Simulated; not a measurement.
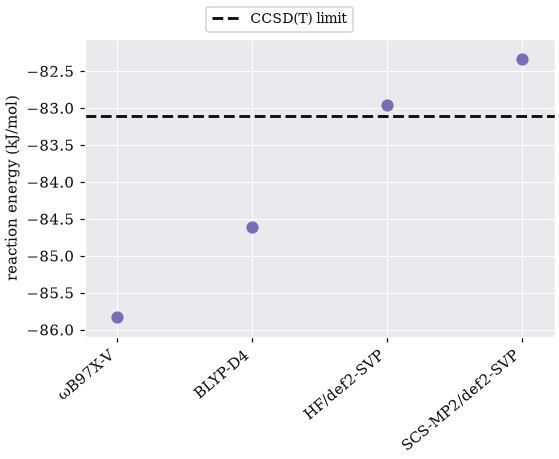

Electronic reaction energy of C₂H₇AlTe ([AlH2][CH2]C[TeH]) + SiHCl₃ (Cl[SiH](Cl)Cl) → SiHTeCl₃ (Cl[Si](Cl)(Cl)[TeH]) + C₂H₇Al (C[CH2][AlH2]) (SMILES in brackets) at several levels (functionals in def2-TZVPP unless a basis is named), isolated molecules at PBE0-D4 triple-zeta geometries, minima by their frequencies, no zero-point or thermal terms. The line is frozen-core CCSD(T) at the basis limit (MP2 extrapolated from triple and quadruple zeta, plus CCSD(T) less MP2 in a smaller set). The distance of HF/def2-SVP and SCS-MP2/def2-SVP to the limit includes basis error. Core potentials past Kr. The limit lies 5.5 kJ/mol from CCSD(T)/def2-TZVPP, so the line itself is uncertain by a part of that.

Question: What do zero-point energy and temperature add?

Answer: Zero-point change 4.4 kJ/mol; at 298.15 K and 1 bar the CCSD(T) limit plus thermal terms gives an enthalpy of reaction of −76.9 and a free energy of −80.0 kJ/mol (harmonic PBE0-D4 modes, ideal gas).

Question: What range do the values span, the line included?

Answer: From −85.8 kJ/mol (ωB97X-V) to −82.3 kJ/mol (SCS-MP2/def2-SVP).

Note: outer-core shells are correlated without core-valence functions, which makes the correlated values less sure; spin-orbit coupling is left out, and with Te it can shift these values; one conformer of each flexible molecule.
